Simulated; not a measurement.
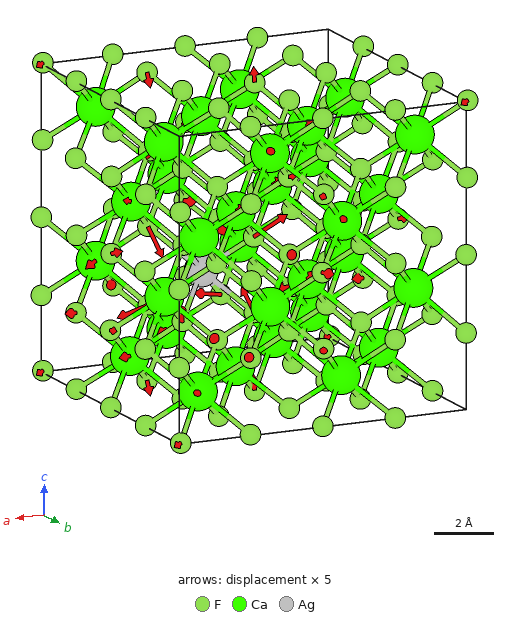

This is a relaxation of a defect cell of composition F₆₄Ca₃₁Ag (cell charge +1). The starting structure is drawn; red arrows show the displacements, magnified 5 times.

The picture is a ball-and-stick view of the cell of the calculation (origin shifted), seen from a free direction.

All numbers below come from DFT, PBEsol, PAW, plane waves. (plane-wave cutoff 420 eV; k-point mesh 1 × 1 × 1; mesh shifted by (0.25, 0.25, 0.25); collinear spin; atoms relaxed in a fixed cell; force threshold 0.03 eV/Å; at most 80 steps)

### Atoms of which element are displaced furthest, and by how much?

Fluorine: up to 0.30 Å, against 0.11 Å for calcium.

### What happened in the run?

The largest move is that of an F atom, 0.30 Å roughly along [−1 1 1]. By element the largest moves are F 0.30 Å, Ca 0.11 Å, Ag 0.03 Å. The cell stays as it was. Some distances before and after: Ag–F 2.339 → 2.622 Å, Ag–F 2.367 → 2.153 Å, Ca–F 2.309 → 2.493 Å, Ag–F 2.335 → 2.152 Å. Bond angles that change, for instance: Ca–F–Ag 107.6° → 117.1°, Ca–F–Ca 110.4° → 101.4°, Ca–F–Ca 109.3° → 101.3°. The energy falls by 0.957 eV per cell of the calculation in 7 geometry steps. The largest force component goes from 0.71 to 0.011 eV/Å. The run took 48 s on 1 × NVIDIA H100 80GB HBM3 with 4 threads of AMD EPYC 7R13 Processor, peak memory 1.5 GiB.

Limits of the set-up: the cell is charged, on a uniform background, and energies carry no finite-size correction.
